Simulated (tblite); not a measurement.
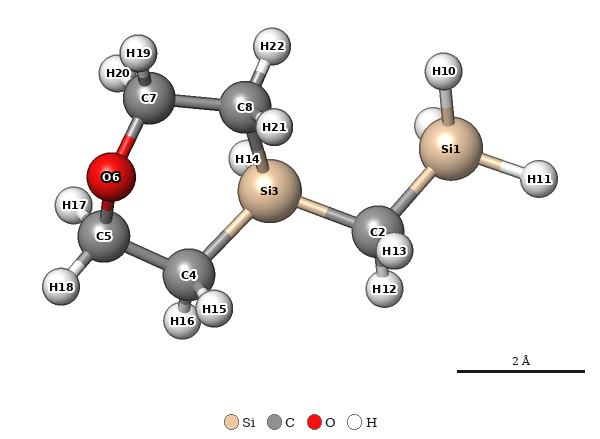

The starting structure (ball-and-stick view, seen at a tilt; atoms are numbered from 1 in the order of the input). Bond lengths as drawn: C–C 1.52 to 1.54 Å, C–H 1.09 to 1.11 Å, C–O 1.43 to 1.44 Å, C–Si 1.83 to 1.90 Å and H–Si 1.47 to 1.49 Å.

**Geometry relaxation, with input and output: C$_{5}$H$_{14}$OSi$_{2}$ (part 1 of 4)**

The run: geometry relaxation of C$_{5}$H$_{14}$OSi$_{2}$. Method and program: GFN2-xTB geometry optimisation, gas phase (tblite 0.8.0).

It belongs to a series of runs on one base structure; here: constitutional isomer.

**The input**
```
{"job": {"kind": "relax", "xc": "GFN2-xTB", "basis": "xTB"}, "charge": 0, "multiplicity": 1}
Si     3.204600     0.591300     0.097000
C      1.939100    -0.708400     0.448100
Si     0.368700    -0.232400    -0.362600
C     -0.960800    -1.571300    -0.177900
C     -2.360700    -1.030800    -0.437300
O     -2.676400     0.067200     0.420300
C     -1.996900     1.284100     0.062000
C     -0.511600     1.239500     0.453500
H      3.466500     0.702600    -1.357500
H      2.749300     1.913700     0.619000
H      4.472900     0.250300     0.765000
H      2.284100    -1.684400     0.081900
H      1.792000    -0.821100     1.547200
H      0.542200     0.033000    -1.820000
H     -0.912800    -1.928700     0.867000
H     -0.742200    -2.418400    -0.822000
H     -2.487200    -0.724100    -1.488500
H     -3.096600    -1.820800    -0.244100
H     -2.482900     2.094800     0.626500
H     -2.137700     1.491700    -0.995400
H     -0.435400     1.114300     1.538800
H     -0.028500     2.177100     0.178100
```

The first line tells a small driver script what to run in tblite; the rest is the geometry in Å.

Command:
```bash
OMP_NUM_THREADS=1 python <driver script> task.json out
```

**Log**
```
step      E/eV     max force
  0    -689.64997    2.047
  1    -689.76401    0.518
  2    -689.78357    0.334
  3    -689.80315    0.268
  4    -689.81710    0.343
  5    -689.83215    0.265
  6    -689.83978    0.137
  7    -689.84332    0.116
  8    -689.84574    0.132
  9    -689.84859    0.138
 10    -689.85111    0.105
 11    -689.85316    0.098
 12    -689.85501    0.111
 13    -689.85701    0.117
 14    -689.85898    0.087
 15    -689.86059    0.091
 16    -689.86185    0.067
 17    -689.86310    0.085
 18    -689.86435    0.076
 19    -689.86529    0.058
 20    -689.86588    0.050
 21    -689.86631    0.041
 22    -689.86673    0.045
 23    -689.86709    0.041
 24    -689.86734    0.030
 25    -689.86750    0.026
 26    -689.86768    0.030
 27    -689.86787    0.034
 28    -689.86803    0.035
 29    -689.86814    0.024
 30    -689.86822    0.023
 31    -689.86830    0.029
 32    -689.86838    0.028
 33    -689.86844    0.017
 34    -689.86848    0.015
 35    -689.86853    0.015
 36    -689.86859    0.025
 37    -689.86866    0.027
 38    -689.86873    0.020
 39    -689.86879    0.019
 40    -689.86884    0.020
 41    -689.86889    0.023
 42    -689.86895    0.022
 43    -689.86901    0.019
 44    -689.86908    0.028
 45    -689.86918    0.040
 46    -689.86931    0.043
 47    -689.86943    0.033
 48    -689.86953    0.022
 49    -689.86961    0.023
 50    -689.86968    0.021
 51    -689.86973    0.017
 52    -689.86977    0.013
 53    -689.86980    0.018
 54    -689.86984    0.025
 55    -689.86988    0.022
 56    -689.86992    0.011
 57    -689.86994    0.010
 58    -689.86997    0.012
 59    -689.87000    0.014
 60    -689.87003    0.012
 61    -689.87005    0.013
 62    -689.87008    0.013
 63    -689.87012    0.017
 64    -689.87015    0.015
 65    -689.87019    0.013
 66    -689.87022    0.014
 67    -689.87024    0.012
 68    -689.87026    0.013
 69    -689.87028    0.009
```

**Trajectory as extended XYZ (Å, eV, eV/Å), 37 of the 70 frames kept, from step=0 to step=69**
```
22
Properties=species:S:1:pos:R:3:forces:R:3 step=0 energy=-689.64997
Si    3.2046    0.5913    0.0970    1.0720   1.1160  -0.1130
C     1.9391   -0.7084    0.4481    0.5260  -1.1580   1.2560
Si    0.3687   -0.2324   -0.3626   -1.7160   0.3290  -1.0660
C    -0.9608   -1.5713   -0.1779    0.2970  -0.1930   0.4250
C    -2.3607   -1.0308   -0.4373   -0.0170   0.3080   0.2300
O    -2.6764    0.0672    0.4203    0.2930   0.2930  -0.6680
C    -1.9969    1.2841    0.0620   -0.0150  -0.5560   0.8860
C    -0.5116    1.2395    0.4535    0.1180  -0.0060  -0.1560
H     3.4665    0.7026   -1.3575   -0.1030  -0.0300   0.3250
H     2.7493    1.9137    0.6190    0.1380  -0.4130  -0.1840
H     4.4729    0.2503    0.7650   -0.0900   0.0300  -0.0530
H     2.2841   -1.6844    0.0819   -0.1030   0.2560   0.1330
H     1.7920   -0.8211    1.5472    0.1500   0.0360  -0.6890
H     0.5422    0.0330   -1.8200    0.0210  -0.0040   0.2000
H    -0.9128   -1.9287    0.8670   -0.1890  -0.0150  -0.4040
H    -0.7422   -2.4184   -0.8220   -0.2110  -0.1220  -0.0330
H    -2.4872   -0.7241   -1.4885    0.1650   0.0160   0.0790
H    -3.0966   -1.8208   -0.2441   -0.0740   0.2470   0.1860
H    -2.4829    2.0948    0.6265   -0.1080  -0.3260  -0.0320
H    -2.1377    1.4917   -0.9954    0.1120  -0.0730  -0.3220
H    -0.4354    1.1143    1.5388   -0.1220   0.2020  -0.1240
H    -0.0285    2.1771    0.1781   -0.1450   0.0630   0.1230
22
Properties=species:S:1:pos:R:3:forces:R:3 step=2 energy=-689.78357
Si    3.2281    0.6146    0.0961    0.1720   0.0540   0.0730
C     1.9471   -0.7236    0.4670   -0.0280   0.2460  -0.2240
Si    0.3362   -0.2274   -0.3850   -0.0420  -0.0560  -0.0910
C    -0.9575   -1.5775   -0.1710   -0.0970  -0.1030  -0.0440
C    -2.3589   -1.0244   -0.4323    0.0650   0.0090   0.0070
O    -2.6715    0.0736    0.4054   -0.0520   0.0150  -0.1010
C    -1.9961    1.2722    0.0766    0.0580  -0.0070  -0.0560
C    -0.5100    1.2404    0.4512   -0.0180   0.0270  -0.0220
H     3.4639    0.7022   -1.3495   -0.0290   0.0140   0.0920
H     2.7531    1.9038    0.6141    0.0600  -0.0600  -0.0580
H     4.4730    0.2514    0.7644    0.1590   0.0230   0.0450
H     2.2831   -1.6825    0.0848    0.0190  -0.0370   0.0580
H     1.7955   -0.8219    1.5370    0.0520  -0.0630   0.0570
H     0.5426    0.0335   -1.8171    0.0000   0.0470  -0.1040
H    -0.9181   -1.9308    0.8591   -0.1130  -0.1360   0.0010
H    -0.7490   -2.4219   -0.8224   -0.1930  -0.1220  -0.0150
H    -2.4816   -0.7238   -1.4862    0.1710  -0.0050   0.0370
H    -3.0988   -1.8121   -0.2378   -0.0630   0.2710   0.1790
H    -2.4871    2.0850    0.6271   -0.1360  -0.2600   0.0620
H    -2.1331    1.4886   -0.9988    0.1650  -0.0970   0.0890
H    -0.4383    1.1203    1.5349   -0.0290   0.1290  -0.0440
H    -0.0330    2.1798    0.1815   -0.1200   0.1110   0.0600
22
Properties=species:S:1:pos:R:3:forces:R:3 step=4 energy=-689.81710
Si    3.2490    0.6251    0.1015   -0.1170  -0.3150   0.0680
C     1.9477   -0.7113    0.4585   -0.0010   0.0640  -0.0990
Si    0.3229   -0.2299   -0.3990    0.2750  -0.0570   0.1870
C    -0.9632   -1.5878   -0.1714   -0.0080  -0.0140  -0.0250
C    -2.3539   -1.0212   -0.4301   -0.0660  -0.0410  -0.0550
O    -2.6735    0.0769    0.3931   -0.0430  -0.0610   0.1230
C    -1.9918    1.2669    0.0775   -0.0240   0.0900  -0.0710
C    -0.5105    1.2430    0.4490    0.0180  -0.0070  -0.0150
H     3.4611    0.7033   -1.3402    0.0400   0.0340  -0.0580
H     2.7589    1.8971    0.6085    0.0120   0.1740   0.0480
H     4.4863    0.2535    0.7681    0.2290   0.0090   0.0820
H     2.2840   -1.6833    0.0902   -0.0220   0.1720   0.0250
H     1.8009   -0.8263    1.5351    0.0240   0.0530  -0.1420
H     0.5426    0.0374   -1.8247   -0.0300   0.0420  -0.1500
H    -0.9288   -1.9425    0.8563   -0.0550  -0.1330   0.0620
H    -0.7670   -2.4329   -0.8239   -0.1620  -0.1290  -0.0400
H    -2.4661   -0.7241   -1.4833    0.1100  -0.0170  -0.0720
H    -3.1053   -1.7884   -0.2217   -0.1200   0.1010   0.0960
H    -2.4997    2.0620    0.6325   -0.1040  -0.0900   0.0590
H    -2.1186    1.4804   -0.9943    0.1020   0.0040  -0.0720
H    -0.4414    1.1322    1.5304    0.0220   0.0390   0.0620
H    -0.0441    2.1895    0.1870   -0.0800   0.0830  -0.0140
22
Properties=species:S:1:pos:R:3:forces:R:3 step=6 energy=-689.83978
Si    3.2621    0.6187    0.1100   -0.0260  -0.0690   0.0300
C     1.9491   -0.7000    0.4492    0.0460  -0.0920   0.0650
Si    0.3246   -0.2344   -0.4027    0.0680   0.0190   0.0580
C    -0.9676   -1.5985   -0.1719    0.0280  -0.0100   0.0280
C    -2.3537   -1.0200   -0.4304   -0.0580  -0.0260  -0.0010
O    -2.6757    0.0771    0.3887    0.0700  -0.0240   0.0730
C    -1.9902    1.2652    0.0760   -0.0480   0.0060   0.0080
C    -0.5096    1.2452    0.4472    0.0060   0.0060   0.0410
H     3.4614    0.7062   -1.3351    0.0690   0.0160  -0.0270
H     2.7656    1.9005    0.6063    0.0680   0.0610   0.0350
H     4.5107    0.2561    0.7758    0.0860   0.0210   0.0230
H     2.2840   -1.6741    0.0949    0.0210   0.0740  -0.0950
H     1.8068   -0.8258    1.5239   -0.0320   0.1100  -0.0590
H     0.5402    0.0428   -1.8381   -0.0610  -0.0090   0.0290
H    -0.9413   -1.9603    0.8563   -0.0040  -0.0760  -0.0020
H    -0.7926   -2.4496   -0.8271   -0.1030  -0.0310  -0.0010
H    -2.4468   -0.7256   -1.4857    0.0060  -0.0300  -0.0670
H    -3.1191   -1.7636   -0.2028   -0.1160  -0.0630  -0.0360
H    -2.5167    2.0384    0.6405   -0.0310   0.0760   0.0000
H    -2.1006    1.4744   -0.9963    0.0010   0.0610  -0.1020
H    -0.4425    1.1446    1.5301    0.0470  -0.0210   0.0600
H    -0.0586    2.2022    0.1905   -0.0360   0.0010  -0.0600
22
Properties=species:S:1:pos:R:3:forces:R:3 step=8 energy=-689.84574
Si    3.2638    0.6138    0.1134    0.0920   0.0940  -0.0030
C     1.9514   -0.7009    0.4493    0.0220   0.0050  -0.0020
Si    0.3288   -0.2346   -0.3998   -0.0950   0.0060  -0.0110
C    -0.9678   -1.6014   -0.1709   -0.0360  -0.0240   0.0100
C    -2.3565   -1.0215   -0.4307   -0.0020  -0.0210   0.0140
O    -2.6726    0.0756    0.3918    0.0370  -0.0020  -0.0160
C    -1.9920    1.2658    0.0752    0.0070   0.0000   0.0050
C    -0.5095    1.2460    0.4491   -0.0240   0.0130   0.0240
H     3.4655    0.7077   -1.3351    0.0570   0.0010   0.0440
H     2.7712    1.9043    0.6077    0.0920  -0.0330   0.0090
H     4.5204    0.2580    0.7785    0.0000   0.0290  -0.0140
H     2.2855   -1.6692    0.0902    0.0480  -0.0450  -0.0920
H     1.8060   -0.8198    1.5199   -0.0320   0.0500   0.0660
H     0.5361    0.0434   -1.8391   -0.0550  -0.0190   0.0740
H    -0.9440   -1.9684    0.8564    0.0030  -0.0460  -0.0210
H    -0.8037   -2.4546   -0.8278   -0.0550   0.0060   0.0090
H    -2.4425   -0.7278   -1.4893   -0.0230  -0.0340   0.0230
H    -3.1281   -1.7617   -0.2012   -0.0350  -0.0270  -0.0690
H    -2.5219    2.0376    0.6419    0.0060   0.0480  -0.0460
H    -2.0968    1.4763   -1.0012   -0.0190   0.0230   0.0230
H    -0.4400    1.1461    1.5332    0.0300  -0.0040   0.0120
H    -0.0636    2.2048    0.1878   -0.0170  -0.0200  -0.0390
22
Properties=species:S:1:pos:R:3:forces:R:3 step=10 energy=-689.85111
Si    3.2718    0.6151    0.1165    0.0600   0.0530  -0.0150
C     1.9555   -0.7011    0.4487   -0.0130   0.0850  -0.0610
Si    0.3264   -0.2349   -0.3964   -0.0820  -0.0530   0.0260
C    -0.9712   -1.6061   -0.1693   -0.0680  -0.0350  -0.0090
C    -2.3598   -1.0249   -0.4301    0.0100   0.0010   0.0100
O    -2.6674    0.0738    0.3940   -0.0650   0.0170  -0.0440
C    -1.9934    1.2668    0.0749    0.0290   0.0010   0.0050
C    -0.5112    1.2478    0.4526   -0.0150  -0.0010  -0.0150
H     3.4746    0.7093   -1.3319    0.0560   0.0000   0.0430
H     2.7842    1.9063    0.6104    0.0770  -0.0180   0.0180
H     4.5305    0.2622    0.7803   -0.0120   0.0190  -0.0140
H     2.2907   -1.6668    0.0787    0.0170  -0.0060   0.0080
H     1.8029   -0.8099    1.5203    0.0150  -0.0280   0.0190
H     0.5274    0.0425   -1.8346   -0.0460  -0.0120   0.0390
H    -0.9465   -1.9803    0.8551   -0.0020  -0.0200  -0.0040
H    -0.8190   -2.4595   -0.8281    0.0110   0.0030  -0.0160
H    -2.4403   -0.7328   -1.4910   -0.0350  -0.0180   0.0670
H    -3.1397   -1.7618   -0.2053    0.0460   0.0240  -0.0580
H    -2.5263    2.0406    0.6392    0.0280  -0.0030  -0.0620
H    -2.0946    1.4801   -1.0040   -0.0210  -0.0200   0.0990
H    -0.4352    1.1473    1.5374   -0.0040   0.0300  -0.0330
H    -0.0698    2.2058    0.1820    0.0160  -0.0190  -0.0040
22
Properties=species:S:1:pos:R:3:forces:R:3 step=12 energy=-689.85501
Si    3.2824    0.6190    0.1185   -0.0360  -0.0430  -0.0030
C     1.9582   -0.6963    0.4451   -0.0200   0.0470  -0.0240
Si    0.3190   -0.2388   -0.3927    0.0150  -0.0530   0.0440
C    -0.9777   -1.6128   -0.1682   -0.0110  -0.0200   0.0050
C    -2.3621   -1.0269   -0.4288   -0.0200   0.0250   0.0050
O    -2.6678    0.0738    0.3927   -0.0960   0.0160   0.0000
C    -1.9930    1.2669    0.0756   -0.0100  -0.0160   0.0150
C    -0.5130    1.2489    0.4542    0.0150  -0.0280  -0.0250
H     3.4858    0.7109   -1.3268    0.0640   0.0080  -0.0170
H     2.7999    1.9073    0.6137    0.0470   0.0440   0.0390
H     4.5391    0.2667    0.7814    0.0180  -0.0030   0.0080
H     2.2955   -1.6636    0.0710   -0.0210   0.0840   0.0700
H     1.8022   -0.8040    1.5197    0.0540  -0.0460  -0.0820
H     0.5172    0.0412   -1.8291   -0.0450  -0.0110   0.0050
H    -0.9494   -1.9920    0.8537   -0.0190  -0.0150   0.0180
H    -0.8315   -2.4641   -0.8299    0.0400  -0.0080  -0.0360
H    -2.4399   -0.7377   -1.4886   -0.0290   0.0190   0.0040
H    -3.1467   -1.7595   -0.2111    0.0290  -0.0010  -0.0130
H    -2.5290    2.0418    0.6337    0.0180   0.0060  -0.0140
H    -2.0934    1.4815   -1.0008   -0.0140  -0.0250   0.0220
H    -0.4320    1.1512    1.5385   -0.0210   0.0400  -0.0220
H    -0.0742    2.2060    0.1773    0.0400  -0.0190   0.0010
22
Properties=species:S:1:pos:R:3:forces:R:3 step=13 energy=-689.85701
Si    3.2872    0.6204    0.1193   -0.0560  -0.0500   0.0040
C     1.9589   -0.6922    0.4424   -0.0130   0.0110   0.0070
Si    0.3149   -0.2424   -0.3897    0.0460  -0.0260   0.0210
C    -0.9816   -1.6169   -0.1675    0.0230  -0.0050   0.0150
C    -2.3637   -1.0271   -0.4279   -0.0320   0.0250   0.0010
O    -2.6710    0.0743    0.3916   -0.0740   0.0080   0.0230
C    -1.9929    1.2664    0.0765   -0.0340  -0.0210   0.0130
C    -0.5136    1.2487    0.4543    0.0180  -0.0350  -0.0170
H     3.4933    0.7118   -1.3243    0.0630   0.0100  -0.0420
H     2.8095    1.9087    0.6165    0.0350   0.0600   0.0420
H     4.5436    0.2689    0.7819    0.0240  -0.0160   0.0160
H     2.2974   -1.6599    0.0692   -0.0250   0.0930   0.0660
H     1.8034   -0.8025    1.5174    0.0600  -0.0370  -0.0900
H     0.5107    0.0401   -1.8258   -0.0430  -0.0150  -0.0040
H    -0.9514   -1.9982    0.8535   -0.0310  -0.0180   0.0210
H    -0.8364   -2.4664   -0.8318    0.0390  -0.0030  -0.0310
H    -2.4408   -0.7397   -1.4869   -0.0180   0.0410  -0.0370
H    -3.1491   -1.7583   -0.2147   -0.0030  -0.0270   0.0170
H    -2.5295    2.0426    0.6303    0.0090   0.0190   0.0240
H    -2.0933    1.4813   -0.9980   -0.0090  -0.0230  -0.0400
H    -0.4310    1.1543    1.5382   -0.0230   0.0360  -0.0030
H    -0.0751    2.2053    0.1749    0.0420  -0.0270  -0.0050
22
Properties=species:S:1:pos:R:3:forces:R:3 step=15 energy=-689.86059
Si    3.2932    0.6217    0.1204   -0.0030   0.0260  -0.0020
C     1.9595   -0.6840    0.4378    0.0120  -0.0170   0.0330
Si    0.3097   -0.2498   -0.3833    0.0220   0.0320  -0.0340
C    -0.9877   -1.6239   -0.1655    0.0270   0.0240   0.0150
C    -2.3683   -1.0267   -0.4263   -0.0270  -0.0050  -0.0150
O    -2.6802    0.0756    0.3912    0.0090  -0.0120   0.0210
C    -1.9947    1.2648    0.0783   -0.0420  -0.0020  -0.0140
C    -0.5143    1.2463    0.4538   -0.0160  -0.0200   0.0090
H     3.5111    0.7141   -1.3222    0.0440   0.0100  -0.0300
H     2.8291    1.9142    0.6240    0.0240   0.0340   0.0230
H     4.5518    0.2720    0.7835   -0.0060  -0.0330   0.0110
H     2.3001   -1.6495    0.0684    0.0020   0.0140   0.0010
H     1.8087   -0.8018    1.5103    0.0410  -0.0120   0.0050
H     0.4961    0.0369   -1.8194   -0.0310  -0.0210  -0.0220
H    -0.9565   -2.0101    0.8540   -0.0490  -0.0190   0.0020
H    -0.8423   -2.4698   -0.8366    0.0200   0.0270   0.0040
H    -2.4442   -0.7407   -1.4857    0.0060   0.0590  -0.0450
H    -3.1534   -1.7589   -0.2211   -0.0370  -0.0380   0.0550
H    -2.5293    2.0463    0.6253    0.0000   0.0130   0.0670
H    -2.0946    1.4798   -0.9952   -0.0010  -0.0290  -0.0860
H    -0.4303    1.1615    1.5377   -0.0220   0.0180   0.0230
H    -0.0738    2.2015    0.1699    0.0260  -0.0490  -0.0180
22
Properties=species:S:1:pos:R:3:forces:R:3 step=17 energy=-689.86310
Si    3.2964    0.6242    0.1205    0.0520   0.0650  -0.0140
C     1.9606   -0.6791    0.4365    0.0280   0.0070   0.0060
Si    0.3081   -0.2528   -0.3806   -0.0230   0.0270  -0.0150
C    -0.9904   -1.6265   -0.1635   -0.0290   0.0260  -0.0070
C    -2.3732   -1.0270   -0.4265    0.0030  -0.0190  -0.0140
O    -2.6861    0.0754    0.3923    0.0450  -0.0130  -0.0160
C    -1.9986    1.2640    0.0781   -0.0010   0.0140  -0.0280
C    -0.5162    1.2434    0.4540   -0.0420   0.0070   0.0140
H     3.5260    0.7162   -1.3229    0.0180   0.0110   0.0160
H     2.8438    1.9203    0.6307    0.0200  -0.0010  -0.0010
H     4.5559    0.2715    0.7851   -0.0370  -0.0340   0.0000
H     2.3021   -1.6421    0.0678    0.0280  -0.0530  -0.0480
H     1.8151   -0.8025    1.5067    0.0160   0.0060   0.0830
H     0.4842    0.0330   -1.8169   -0.0130  -0.0180  -0.0430
H    -0.9631   -2.0187    0.8546   -0.0450   0.0010  -0.0230
H    -0.8437   -2.4694   -0.8394    0.0080   0.0420   0.0250
H    -2.4467   -0.7372   -1.4873    0.0070   0.0260   0.0230
H    -3.1578   -1.7623   -0.2220   -0.0050   0.0110   0.0350
H    -2.5285    2.0499    0.6262    0.0020  -0.0300   0.0280
H    -2.0960    1.4766   -0.9984   -0.0060  -0.0310  -0.0100
H    -0.4316    1.1673    1.5388   -0.0270  -0.0010   0.0110
H    -0.0706    2.1950    0.1652    0.0020  -0.0420  -0.0210
22
Properties=species:S:1:pos:R:3:forces:R:3 step=19 energy=-689.86529
Si    3.3029    0.6302    0.1202    0.0180   0.0070  -0.0030
C     1.9638   -0.6745    0.4360    0.0220   0.0050  -0.0070
Si    0.3054   -0.2538   -0.3790   -0.0020  -0.0110   0.0290
C    -0.9947   -1.6274   -0.1619   -0.0320   0.0140  -0.0150
C    -2.3776   -1.0281   -0.4274    0.0160   0.0060   0.0070
O    -2.6885    0.0746    0.3924    0.0200   0.0010  -0.0090
C    -2.0022    1.2638    0.0764    0.0270  -0.0050  -0.0060
C    -0.5205    1.2411    0.4550   -0.0080   0.0090  -0.0020
H     3.5412    0.7193   -1.3224    0.0020   0.0180   0.0260
H     2.8588    1.9265    0.6369    0.0090   0.0000  -0.0120
H     4.5583    0.2685    0.7871   -0.0250  -0.0330   0.0050
H     2.3058   -1.6377    0.0643    0.0220  -0.0160  -0.0390
H     1.8226   -0.8023    1.5078    0.0110   0.0240   0.0340
H     0.4722    0.0283   -1.8181   -0.0020  -0.0170  -0.0270
H    -0.9730   -2.0271    0.8534   -0.0270   0.0250  -0.0210
H    -0.8453   -2.4669   -0.8406    0.0060   0.0210   0.0070
H    -2.4480   -0.7323   -1.4876   -0.0100  -0.0180   0.0460
H    -3.1628   -1.7637   -0.2197    0.0230   0.0440  -0.0050
H    -2.5284    2.0501    0.6292   -0.0070  -0.0500  -0.0290
H    -2.0973    1.4714   -1.0026   -0.0170  -0.0080   0.0460
H    -0.4350    1.1729    1.5405   -0.0340  -0.0150  -0.0080
H    -0.0680    2.1867    0.1594   -0.0130  -0.0010  -0.0170
```

Time and hardware: a run of the GFN2-xTB geometry optimisation behind this (22 atoms in its input) took 1.9 s of wall time on one thread of Intel Xeon at 2.5 GHz, with a peak memory of 0.18 GiB. The host was shared with other jobs.
